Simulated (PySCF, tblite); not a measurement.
# C6H18BNSi: geometry, infrared bands and NMR shifts

What infrared bands and NMR shifts should C6H18BNSi (`C[SiH2]B(C)NC(C)(C)C`) show?

The runs use tblite 0.8.0 and PySCF 2.14.0, with density-fitted response routines of our own; the level of theory stands in each step. All values are computed, except where a source is named. Atoms count from 0, in the outputs and in this text.

### Step 1. The molecule as given

27 atoms, charge 0, multiplicity 1; geometry from: force field or distance geometry start.

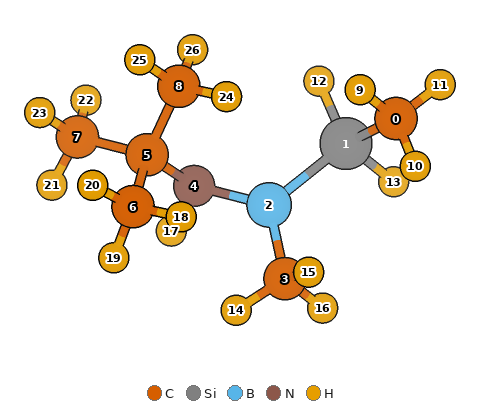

The starting geometry (carbon orange, silicon grey, boron blue, nitrogen brown, hydrogen amber), atoms numbered.

### Step 2. Geometry optimisation with GFN2-xTB

Job settings and geometry (Å):

```
{"job": {"kind": "relax", "xc": "GFN2-xTB", "basis": "xTB"}, "charge": 0, "multiplicity": 1}
C      3.238600     1.000500    -0.037000
Si     2.370700    -0.435700    -0.864100
B      0.806400    -0.926900     0.170600
C      0.979400    -1.455800     1.645100
N     -0.562300    -1.013800    -0.542100
C     -1.493700     0.123100    -0.327900
C     -1.902300     0.245500     1.155800
C     -2.748800    -0.126200    -1.162000
C     -0.854500     1.449500    -0.800300
H      2.539900     1.873300    -0.003700
H      3.513900     0.723100     0.997000
H      4.135600     1.265200    -0.611600
H      1.973300    -0.065600    -2.209700
H      3.297900    -1.588100    -0.903900
H      0.008600    -1.814300     2.059600
H      1.362400    -0.644900     2.309800
H      1.705400    -2.300500     1.658500
H     -1.017900    -1.914800    -0.261200
H     -1.042300     0.543100     1.799300
H     -2.296700    -0.724000     1.537500
H     -2.694100     1.022900     1.288700
H     -3.257500    -1.066000    -0.841500
H     -2.484600    -0.225200    -2.228400
H     -3.487000     0.697800    -1.061300
H     -0.003800     1.749700    -0.152500
H     -1.613600     2.275900    -0.756700
H     -0.492800     1.358800    -1.845800
```

The run is started by

```bash
OMP_NUM_THREADS=1 python probes_run.py task.json out
```

One launch serves the whole session: the jobs run in the order shown.

Log:

```text
step      E/eV     max force
  0    -758.66005    1.859
  1    -758.88621    1.113
  2    -758.99153    0.824
  3    -759.02792    0.527
  4    -759.06907    0.389
  5    -759.08406    0.380
  6    -759.12746    0.439
  7    -759.14635    0.360
  8    -759.16566    0.271
  9    -759.18301    0.253
 10    -759.20364    0.296
 11    -759.22206    0.305
 12    -759.23994    0.291
 13    -759.25848    0.338
 14    -759.27922    0.356
 15    -759.30035    0.343
 16    -759.32097    0.372
 17    -759.34102    0.294
 18    -759.36345    0.347
 19    -759.39201    0.382
 20    -759.42553    0.480
 21    -759.46135    0.500
 22    -759.50029    0.442
 23    -759.54415    0.396
 24    -759.58640    0.507
 25    -759.62323    0.513
 26    -759.65679    0.531
 27    -759.67538    0.724
 28    -759.71207    0.373
 29    -759.74278    0.300
 30    -759.78110    0.381
 31    -759.80531    0.358
 32    -759.83140    0.257
 33    -759.85160    0.243
 34    -759.86882    0.276
 35    -759.87770    0.262
 36    -759.88913    0.359
 37    -759.89666    0.266
 38    -759.90734    0.187
 39    -759.91143    0.182
 40    -759.91804    0.157
 41    -759.92250    0.185
 42    -759.92831    0.151
 43    -759.93402    0.197
 44    -759.93980    0.177
 45    -759.94516    0.187
 46    -759.95098    0.222
 47    -759.95643    0.228
 48    -759.96073    0.163
 49    -759.96423    0.120
 50    -759.96792    0.146
 51    -759.97236    0.169
 52    -759.97665    0.141
 53    -759.97973    0.117
 54    -759.98214    0.111
 55    -759.98478    0.123
 56    -759.98768    0.146
 57    -759.99044    0.114
 58    -759.99259    0.097
 59    -759.99420    0.094
 60    -759.99551    0.090
 61    -759.99654    0.069
 62    -759.99721    0.052
 63    -759.99775    0.049
 64    -759.99825    0.049
 65    -759.99869    0.045
 66    -759.99908    0.043
 67    -759.99947    0.046
 68    -759.99995    0.055
 69    -760.00052    0.056
 70    -760.00104    0.048
 71    -760.00146    0.045
 72    -760.00182    0.046
 73    -760.00219    0.040
 74    -760.00258    0.034
 75    -760.00294    0.032
 76    -760.00323    0.028
 77    -760.00345    0.032
 78    -760.00368    0.040
 79    -760.00399    0.039
 80    -760.00437    0.045
 81    -760.00475    0.047
 82    -760.00504    0.035
 83    -760.00528    0.038
 84    -760.00559    0.038
 85    -760.00604    0.054
 86    -760.00656    0.057
 87    -760.00701    0.047
 88    -760.00736    0.044
 89    -760.00767    0.041
 90    -760.00798    0.039
 91    -760.00823    0.031
 92    -760.00842    0.028
 93    -760.00858    0.034
 94    -760.00877    0.051
 95    -760.00902    0.053
 96    -760.00934    0.036
 97    -760.00959    0.023
 98    -760.00973    0.027
 99    -760.00988    0.030
100    -760.01005    0.037
101    -760.01027    0.037
102    -760.01053    0.032
103    -760.01082    0.038
104    -760.01110    0.027
105    -760.01136    0.030
106    -760.01163    0.035
107    -760.01190    0.055
108    -760.01225    0.054
109    -760.01267    0.040
110    -760.01318    0.042
111    -760.01361    0.051
112    -760.01413    0.046
113    -760.01454    0.051
114    -760.01492    0.040
115    -760.01531    0.062
116    -760.01578    0.062
117    -760.01644    0.048
118    -760.01693    0.062
119    -760.01774    0.060
120    -760.01813    0.101
121    -760.01847    0.117
122    -760.01909    0.034
123    -760.01930    0.031
124    -760.01957    0.028
125    -760.01976    0.029
126    -760.01996    0.027
127    -760.02023    0.031
128    -760.02063    0.033
129    -760.02110    0.041
130    -760.02152    0.041
131    -760.02181    0.035
132    -760.02199    0.042
133    -760.02215    0.077
134    -760.02239    0.028
135    -760.02261    0.023
136    -760.02279    0.025
137    -760.02296    0.027
138    -760.02319    0.032
139    -760.02348    0.039
140    -760.02382    0.037
141    -760.02415    0.037
142    -760.02454    0.040
143    -760.02504    0.038
144    -760.02554    0.047
145    -760.02583    0.062
146    -760.02603    0.059
147    -760.02628    0.027
148    -760.02650    0.027
149    -760.02679    0.038
150    -760.02702    0.040
151    -760.02718    0.027
152    -760.02733    0.024
153    -760.02753    0.036
154    -760.02776    0.052
155    -760.02802    0.055
156    -760.02822    0.026
157    -760.02836    0.024
158    -760.02847    0.026
159    -760.02859    0.025
160    -760.02874    0.021
161    -760.02889    0.019
162    -760.02903    0.025
163    -760.02919    0.040
164    -760.02943    0.051
165    -760.02974    0.035
166    -760.03003    0.029
167    -760.03027    0.033
168    -760.03053    0.047
169    -760.03088    0.053
170    -760.03126    0.037
171    -760.03161    0.036
172    -760.03191    0.036
173    -760.03228    0.041
174    -760.03273    0.048
175    -760.03322    0.046
176    -760.03360    0.038
177    -760.03407    0.036
178    -760.03468    0.044
179    -760.03548    0.049
180    -760.03625    0.060
181    -760.03675    0.081
182    -760.03752    0.061
183    -760.03832    0.067
184    -760.03930    0.069
185    -760.04043    0.072
186    -760.04149    0.066
187    -760.04234    0.075
188    -760.04307    0.054
189    -760.04365    0.045
190    -760.04404    0.040
191    -760.04441    0.036
192    -760.04482    0.048
193    -760.04527    0.049
194    -760.04573    0.039
195    -760.04618    0.042
196    -760.04668    0.044
197    -760.04727    0.043
198    -760.04794    0.043
199    -760.04861    0.048
200    -760.04935    0.063
201    -760.05023    0.056
202    -760.05127    0.068
203    -760.05224    0.067
204    -760.05298    0.061
205    -760.05345    0.047
206    -760.05393    0.046
207    -760.05437    0.045
208    -760.05486    0.059
209    -760.05537    0.061
210    -760.05593    0.047
211    -760.05648    0.046
212    -760.05702    0.049
213    -760.05751    0.044
214    -760.05791    0.034
215    -760.05825    0.030
216    -760.05855    0.036
217    -760.05891    0.048
218    -760.05929    0.044
219    -760.05963    0.037
220    -760.05989    0.036
221    -760.06011    0.040
222    -760.06035    0.052
223    -760.06068    0.051
224    -760.06109    0.044
225    -760.06153    0.037
226    -760.06195    0.041
227    -760.06238    0.042
228    -760.06290    0.048
229    -760.06353    0.058
230    -760.06418    0.059
231    -760.06471    0.045
232    -760.06509    0.039
233    -760.06540    0.032
234    -760.06568    0.035
235    -760.06590    0.028
236    -760.06606    0.041
237    -760.06623    0.028
238    -760.06646    0.027
239    -760.06666    0.025
240    -760.06686    0.023
241    -760.06701    0.019
242    -760.06715    0.022
243    -760.06731    0.019
244    -760.06750    0.019
245    -760.06766    0.025
246    -760.06784    0.032
247    -760.06804    0.037
248    -760.06829    0.036
249    -760.06857    0.032
250    -760.06886    0.031
251    -760.06916    0.030
252    -760.06943    0.029
253    -760.06969    0.029
254    -760.06995    0.034
255    -760.07030    0.044
256    -760.07072    0.039
257    -760.07116    0.038
258    -760.07156    0.040
259    -760.07197    0.043
260    -760.07232    0.041
261    -760.07273    0.036
262    -760.07304    0.024
263    -760.07320    0.025
264    -760.07334    0.027
265    -760.07348    0.019
266    -760.07357    0.021
267    -760.07362    0.014
268    -760.07367    0.011
269    -760.07373    0.014
270    -760.07378    0.016
271    -760.07385    0.017
272    -760.07394    0.018
273    -760.07406    0.021
274    -760.07418    0.024
275    -760.07429    0.025
276    -760.07439    0.026
277    -760.07450    0.024
278    -760.07461    0.025
279    -760.07472    0.017
280    -760.07479    0.017
281    -760.07486    0.018
282    -760.07492    0.017
283    -760.07498    0.015
284    -760.07502    0.011
285    -760.07506    0.011
286    -760.07509    0.014
287    -760.07513    0.014
288    -760.07516    0.008
```

It took 5.2 s on 1 thread of Arm Neoverse N1, shared host; peak memory 0.19 GiB.

Step by step: (not every step is listed)

| step | energy from step 0 (eV) | largest force (eV/Å) |
| --- | --- | --- |
| 0 | 0.0000 | 1.8594 |
| 1 | -0.2262 | 1.1130 |
| 2 | -0.3315 | 0.8241 |
| 3 | -0.3679 | 0.5275 |
| 4 | -0.4090 | 0.3892 |
| 5 | -0.4240 | 0.3803 |
| 6 | -0.4674 | 0.4390 |
| 7 | -0.4863 | 0.3595 |
| 8 | -0.5056 | 0.2705 |
| 35 | -1.2177 | 0.2624 |
| 62 | -1.3372 | 0.0524 |
| 89 | -1.3476 | 0.0406 |
| 116 | -1.3557 | 0.0616 |
| 143 | -1.3650 | 0.0383 |
| 170 | -1.3712 | 0.0365 |
| 197 | -1.3872 | 0.0430 |
| 224 | -1.4010 | 0.0437 |
| 251 | -1.4091 | 0.0302 |
| 278 | -1.4146 | 0.0250 |
| 283 | -1.4149 | 0.0147 |
| 284 | -1.4150 | 0.0107 |
| 285 | -1.4150 | 0.0107 |
| 286 | -1.4150 | 0.0139 |
| 287 | -1.4151 | 0.0144 |
| 288 | -1.4151 | 0.0077 |

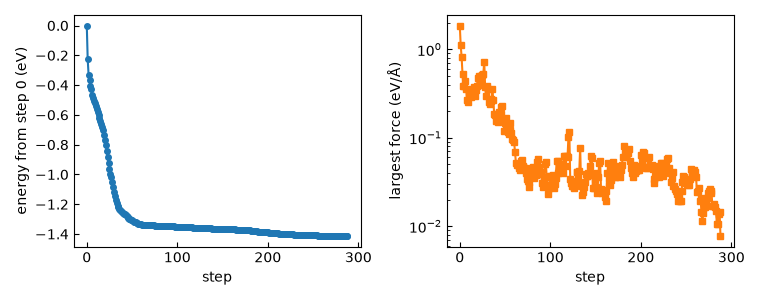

Energy and largest force along the relaxation.

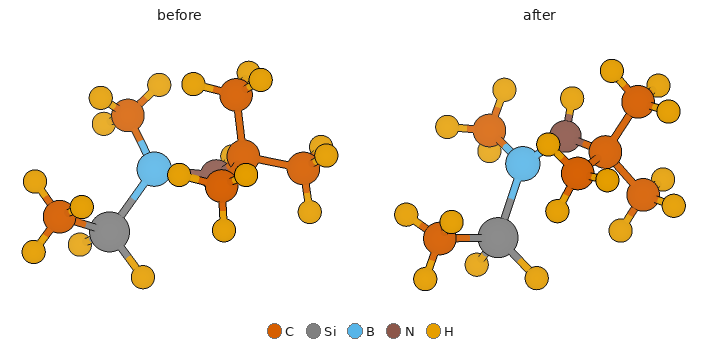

The geometry before (left) and after (right).

Distances of close pairs at the start and the end, largest changes first:

| bond | before (Å) | after (Å) | change (Å) |
| --- | --- | --- | --- |
| B2–N4 | 1.546 | 1.384 | -0.161 |
| C0–Si1 | 1.871 | 1.912 | +0.042 |
| N4–H17 | 1.048 | 1.012 | -0.036 |
| C8–H25 | 1.123 | 1.087 | -0.036 |
| Si1–H12 | 1.451 | 1.485 | +0.034 |
| C0–H9 | 1.119 | 1.087 | -0.032 |
| C6–H20 | 1.118 | 1.087 | -0.031 |
| Si1–B2 | 1.939 | 1.969 | +0.030 |

The end geometry stands in the next job.

(Part 1 of 2 ends here.)
